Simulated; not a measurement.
**A convergence test on WS2 (2H monolayer): k mesh of the density**

How far can the k mesh of the density be lowered for the gap of WS2 (2H monolayer)?

Method: DFT, PBE, plane waves, PAW.

**1. Starting point**

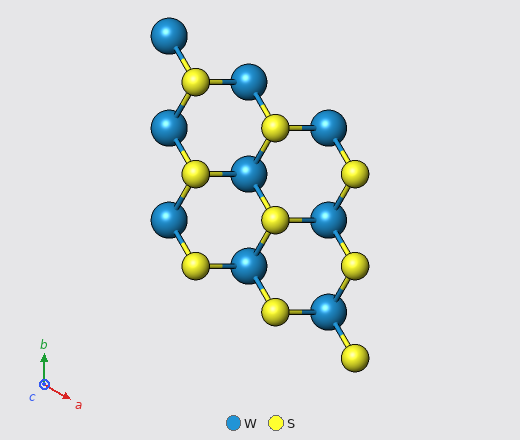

Start, viewed from above; tungsten blue, sulfur yellow. 3×3×1 cells are drawn.

The cell holds 3 atoms: 1 W and 2 S. Its edges and angles: a = 3.188 Å, b = 3.188 Å, c = 30.833 Å, α = 90.0°, β = 90.0°, γ = 120.0°. Vacuum lies along c.

The structure was relaxed with PBE. The runs that relaxed it are not among those shown. Spin-orbit coupling is left out unless a step names it. The default PAW set here is soft_2. Its files were made with PBE. The Coulomb interaction is cut off across the vacuum.

**2. k mesh of the density: 3×3×1**

Input file input.yaml:

```yaml
crystal:
  lattice:
    - [3.1877167037, 0.0, 0.0]
    - [-1.5938583519, 2.7606436455, 0.0]
    - [0.0, 0.0, 30.8325707176]
  atoms:
    - { symbol: W, position: [0.3333333333, 0.6666666667, 0.2918991116] }
    - { symbol: S, position: [0.6666666667, 0.3333333333, 0.3428702885] }
    - { symbol: S, position: [0.6666666667, 0.3333333333, 0.2409279346] }
  periodic: [true, true, false]
kpoints:
  mp_grid: { grid: [3, 3, 1] }
  band_path:
    path: [[0.0, 0.0, 0.0], [0.5, 0.0, 0.0], [0.3333333333, 0.3333333333, 0.0]]
    npoints: 1
hamiltonian:
  xc: pbe
scf:
  occupations: { method: fixed }
  n_extra_bands: 5
output:
  eigenvalues: true
  forces: true
  stress: true
```

Launch:

```bash
dft run input.yaml --threads 3 --pin off --max-ram 92160MiB --backend cuda --events-out ev --progress --plain --runs-dir out --devices 1 --max-vram 13GiB  # rebuilt from the run's record
```

Numbers of over 12 decimals in the logs are rounded to 6 here.

What it wrote:

```text
scf.n_extra_bands = 5 over 13 filled bands (N_el = 26.0): the run solves 18 bands
GPUs: using 1 of 1 available (devices: 1).
Engine: dft, x86_64-unknown-linux-gnu
Pseudopotentials: kind: paw
Pseudopotential: W, paw, valence charge 14, recommended cutoff 420 eV (normal), W.paw
Pseudopotential: S, paw, valence charge 6, recommended cutoff 420 eV (normal), S.paw
Functional definition: PBE
  parameter kappa = 0.804
  parameter beta = 0.066725
  exchange = pbe_x(kappa = kappa, mu = beta*pi^2/3)
  correlation = pbe_c(beta = beta)
device memory: the entry about to start is reckoned to put 3.2 GiB on a device that reports 52.0 GiB free (of which the cap on the GPU budget leaves the run 13.0 GiB)
GPU FFT provider: cuFFT
GPU libraries: cuBLAS 13.8.2, cuFFT 12.4.0, cuSOLVER 12.3.4
Crystal: 3 atoms, lattice volume = 271.331 Å³
Basis set: ecut = 420 eV, 5359 PW (Γ), exchange–correlation on 48×48×432 points (8 copies of the dense FFT grid, shifted against one another)
Bands: 18, of which v1, the nominal top of the filled ones, is band 13 counted from 1 (12 counted from 0)
Symmetry: 12 space group operations
Space group: P-6m2 (ITA 187), of the structure as read, at distance tolerance 6.5e-5 Å
k-points: 3 of 9 (time reversal used)
Non-local potential: W, projectors of the file, l = 0: 3, l = 1: 2, l = 2: 2, l = 3: 1
Non-local potential: S, projectors of the file, l = 0: 2, l = 1: 2, l = 2: 2
PAW form: soft (Blöchl's): semilocal exchange-correlation on the pseudo side does not see the compensation charge
PAW one-centre angular grid: W, 590 points (default); XC on 64 Gauss nodes
PAW one-centre angular grid: S, 110 points (default); XC on 64 Gauss nodes
Initial density: superposition of atomic densities (neutral atoms: chi_scale 0, normalization atom), corrected by the library's trained network
Initial wavefunctions: pseudopotential atomic-orbital guess
GPU buffer pool allocated for 124416 grid points (all kernels)
GPU transforms: local potential and band sums: pruned to the plane-wave sphere, on 24×24×216
Functional: x = pbe(κ = 0.804, μ = 0.219515), c = pbe(β = 0.066725)
SCF iter   1: F=—  HF=-12191.418457 eV  |F-HF|=—  |Δ(HF+E_count)|=         —  Δρ=4.45e-3  dr2=8.87e-2  ethr=1.77e-3  ⟨swp⟩=8.3  Hψ=364  notcnv=0  defer=9
preconditioner: auto → Resta (q_TF=auto, 1.846 Å⁻¹)  ε∞=2.1  [insulator: Δε(μ)=1.803 eV  Ē_g=9.315 eV  n_scr=18 (ndim 8)  ℏωp=9.6 eV  f_vac=0.771  ε∞_Penn≈2.1  vacuum switching on, ρ_ref=6.3e-3 e/Å³]
SCF iter   2: F=—  HF=-12191.423523 eV  |F-HF|=—  |Δ(HF+E_count)|=   5.07e-3  Δρ=3.37e-3  dr2=8.34e-2  ethr=3.41e-4  ⟨swp⟩=4.3  Hψ=142  notcnv=0  defer=9
SCF iter   3: F=—  HF=-12191.410925 eV  |F-HF|=—  |Δ(HF+E_count)|=   1.26e-2  Δρ=1.46e-3  dr2=2.33e-3  ethr=3.21e-4  ⟨swp⟩=3.0  Hψ=77  notcnv=0  defer=9
SCF iter   4: F=—  HF=-12191.414236 eV  |F-HF|=—  |Δ(HF+E_count)|=   3.31e-3  Δρ=5.01e-4  dr2=1.86e-3  ethr=8.95e-6  ⟨swp⟩=4.3  Hψ=150  notcnv=0  defer=9
SCF iter   5: F=—  HF=-12191.414026 eV  |F-HF|=—  |Δ(HF+E_count)|=   2.11e-4  Δρ=7.78e-5  dr2=1.86e-5  ethr=7.14e-6  ⟨swp⟩=2.7  Hψ=83  notcnv=0  defer=9
SCF iter   6: F=—  HF=-12191.414248 eV  |F-HF|=—  |Δ(HF+E_count)|=   2.22e-4  Δρ=2.28e-5  dr2=1.92e-6  ethr=7.17e-8  ⟨swp⟩=4.3  Hψ=142  notcnv=0  defer=9
SCF iter   7: F=-12191.414247 eV  HF=-12191.414247 eV  |F-HF|=8.06e-8  |Δ(HF+E_count)|=   4.15e-7  Δρ=5.24e-6  dr2=6.43e-8  ethr=3.85e-10  ⟨swp⟩=21.0  Hψ=588  notcnv=0
SCF 1 converged in 7 iterations: F = -12191.414247 eV  dr2 = 6.43e-8
[...]
device memory: the entry about to start is reckoned to put 2.0 GiB on a device that reports 50.5 GiB free (of which the cap on the GPU budget leaves the run 13.0 GiB)
NSCF: frozen V_eff on 3 k-points
SCF converged after 7 iterations
Free energy (F): -12191.414247 eV
Harris-Foulkes:  -12191.414247 eV  (|F-HF|=8.06e-8)
Internal energy: -12191.414247 eV  (E = F + TS)
E sigma→0 (E₀):  -12191.414247 eV
Fermi energy:    -5.671583 eV
--- Per-component energies (eV) ---
  E_band       = -622.047258
  E_kinetic    = 665.043981
  E_local      = -45181.725512  (includes V_loc(G=0)·N_el)
  E_nonlocal   = 57.418945
  E_hartree    = 22193.278534
  E_xc         = -461.545012
  E_vxc        = -414.201021  (∫ρ·V_xc dr)
  E_paw        = -9763.133145  (= ΣΔE_a)
  E_vpaw       = -135.119005  (= ΣTr[D̂ρ^β])
  E_aug_tail   = -0.000060  (compensation charges beyond the density's cutoff)
  E_ewald      = 20299.248023
  E_smearing   = -0.000000  (= −TS)
  E_closure    = -0.000000  (closes the sum)
  Σ components = -12191.414247   (vs F -12191.414247, Δ=0.00e0)
--- Forces (eV/Å), atoms counted from 1 ---
  atom   1  W      0.00000000     0.00000000     0.00000000
  atom   2  S      0.00000000    -0.00000000    -0.18141312
  atom   3  S      0.00000000    -0.00000000     0.18141312
  max |Σ_I F_I| component: 5.55e-17 eV/Å
--- 2D stress c σ (N/m, compression-positive) ---
        0.313120       0.000000       0.000000
       -0.000000       0.313120       0.000000
        0.000000       0.000000       0.000000
  P = ½ c Tr σ = 0.3131 N/m
--- Band table (eV) ---
  k-point 0: bands = [... 9 lower, -7.8508, -7.3433, -7.3433, -5.7756, -2.8563, -2.8563, -2.7019, -2.7019, ... 1 higher]
  k-point 1: bands = [... 9 lower, -8.7853, -7.6618, -7.3347, -6.8895, -3.1304, -3.1215, -2.1066, -1.2893, ... 1 higher]
  k-point 2: bands = [... 9 lower, -9.6036, -8.9871, -8.1097, -5.6716, -3.8855, -2.3934, -1.6636, -0.2193, ... 1 higher]
```

It took 3.9 s on 1 × NVIDIA H100 80GB HBM3 (shared by 6 runs) with 3 threads of AMD EPYC 7R13 (Zen 3), shared host; peak memory 0.96 GiB; 3.2 s of CPU time.

In the SCF lines HF is the Harris–Foulkes energy and dr2 the Hartree energy of the density residual, in eV; the loop may stop once dr2 is under the threshold and the program's other checks hold. Hψ counts applications of the Hamiltonian.

This step gave:

- gap: 1.786 eV
- valence top at: K
- conduction bottom at: K
- least direct gap: 1.786 eV

The gap is direct, at (0.333, 0.333, 0.000).

**3. k mesh of the density: 6×6×1**

input.yaml, as its differences from that of step 2:

```diff
@@ -11,3 +11,3 @@
 kpoints:
-  mp_grid: { grid: [3, 3, 1] }
+  mp_grid: { grid: [6, 6, 1] }
   band_path:
```

What it wrote:

```text
[...]
GPUs: using 1 of 1 available (devices: 1).
[...]
GPU FFT provider: cuFFT
GPU libraries: cuBLAS 13.8.2, cuFFT 12.4.0, cuSOLVER 12.3.4
Crystal: 3 atoms, lattice volume = 271.331 Å³
Basis set: ecut = 420 eV, 5359 PW (Γ), exchange–correlation on 48×48×432 points (8 copies of the dense FFT grid, shifted against one another)
[...]
k-point 0: bands = [... 9 lower, -7.8148, -7.3312, -7.3312, -5.7564, -2.8447, -2.8447, -2.6963, -2.6963, ... 1 higher]
  k-point 1: bands = [... 9 lower, -8.1368, -7.9248, -7.1154, -6.0774, -3.3620, -3.0151, -2.9294, -2.1477, ... 1 higher]
  k-point 2: bands = [... 9 lower, -8.7719, -7.6233, -7.3252, -6.9021, -3.1669, -3.1343, -2.1016, -1.2784, ... 1 higher]
  k-point 6: bands = [... 9 lower, -9.5886, -8.9421, -8.0784, -5.7160, -3.9081, -2.3800, -1.7075, -0.2317, ... 1 higher]
[key lines of the parts left out:]
SCF converged after 7 iterations
Free energy (F): -12191.434292 eV
Fermi energy:    -5.716042 eV
P = ½ c Tr σ = -0.0304 N/m
```

The job ended after 5.8 s (1 × NVIDIA H100 80GB HBM3 (shared by 6 runs) with 3 threads; peak memory 0.98 GiB).

This step gave:

```yaml
gap: 1.808 eV
valence_top_at: K
conduction_bottom_at: K
least_direct_gap: 1.808 eV
```

The gap is 1.808 eV, +0.022 eV from the run before at this level.

**4. k mesh of the density: 12×12×1 (the default)**

input.yaml, the sections that differ from step 3:

```yaml
kpoints:
  mp_grid: { grid: [12, 12, 1] }
  band_path:
    path:
      - [0, 0, 0]
      - [0.5, 0, 0]
      - [0.3333333333333, 0.3333333333333, 0]
      - [0, 0, 0]
    npoints: 10
scf:
  occupations: { method: fermi_dirac, width: 0.02 }
  n_extra_bands: 5
output:
  eigenvalues: true
  forces: true
  stress: true
  write_density: true
  write_potential: true
  elf: true
  volumetric_format: npy
# crystal, hamiltonian: as in step 3
```

What it wrote:

```text
[...]
GPUs: using 1 of 1 available (devices: 1).
[...]
GPU FFT provider: cuFFT
GPU libraries: cuBLAS 13.8.2, cuFFT 12.4.0, cuSOLVER 12.3.4
Crystal: 3 atoms, lattice volume = 271.331 Å³
Basis set: ecut = 420 eV, 5359 PW (Γ), exchange–correlation on 48×48×432 points (8 copies of the dense FFT grid, shifted against one another)
[...]
k-point 0: bands = [... 9 lower, -7.8162, -7.3328, -7.3328, -5.7576, -2.8466, -2.8466, -2.6988, -2.6988, ... 1 higher]
  k-point 1: bands = [... 9 lower, -8.2177, -7.5108, -7.1299, -5.8161, -2.9738, -2.9456, -2.7995, -2.6353, ... 1 higher]
  k-point 2: bands = [... 9 lower, -8.1394, -7.9264, -7.1169, -6.0790, -3.3642, -3.0177, -2.9311, -2.1496, ... 1 higher]
  k-point 18: bands = [... 9 lower, -9.5905, -8.9435, -8.0801, -5.7193, -3.9097, -2.3818, -1.7107, -0.2334, ... 1 higher]
[key lines of the parts left out:]
SCF converged after 7 iterations
Free energy (F): -12191.436963 eV
Fermi energy:    -4.813574 eV
P = ½ c Tr σ = -0.0380 N/m
```

Run time: 6 s. Hardware: 1 × NVIDIA H100 80GB HBM3 (shared by 6 runs) with 3 threads; peak memory 1 GiB; 3.8 s of CPU time.

This step gave:

- gap: 1.810 eV
- valence top at: K
- conduction bottom at: K
- least direct gap: 1.810 eV

The gap is 1.810 eV, +0.002 eV from the run before at this level.

**5. The series**

Differences are against the last row; a negative gap means that bands overlap, and a run with a band path holds that path's time. Times are wall times on 1 × NVIDIA H100 80GB HBM3 (shared by 6 runs) with 3 threads of AMD EPYC 7R13 (Zen 3), shared host, good to a factor of about two.

```csv
k mesh of the density,gap (eV),direct gap (eV),gap error (eV),energy error (meV/atom),irreducible k,time
3×3×1,1.786,1.786,−0.023,+7.6,3,3.9 s
6×6×1,1.808,1.808,−0.002,+0.9,7,5.8 s
12×12×1,1.810,1.810,+0.000,+0.0,19,6 s
```

**6. Results**

- 3×3×1: 1.786 eV
- 6×6×1: 1.808 eV
- 12×12×1: 1.810 eV

What this shows: The gap holds to 0.02 eV from 6×6×1 on. At 3×3×1 the gap is off by −0.023 eV and the energy by +8 meV/atom. The gap is read over the mesh and added points near the edges, so meshes differ mainly through the density and, for a hybrid, the exchange operator.

[Paths, hosts, dates, memory and timing lines, banners, echoed tables and standing remarks are left out of the program output.]

[Logs are printed without paths, hosts, clocks, repeated set-up lines and the standing remarks that a program may print on its own settings, such as how far it seeks lower states.]

[Runs of the session that timed out or met a known fault of the program may be left out.]

[Cells called generated may have been cut or substituted from an entry of the Crystallography Open Database or the Materials Project.]

[Hosts, paths, dates, database ids (printed as entryN), source tags and the programs' standing remarks are cut or masked in the printed files.]
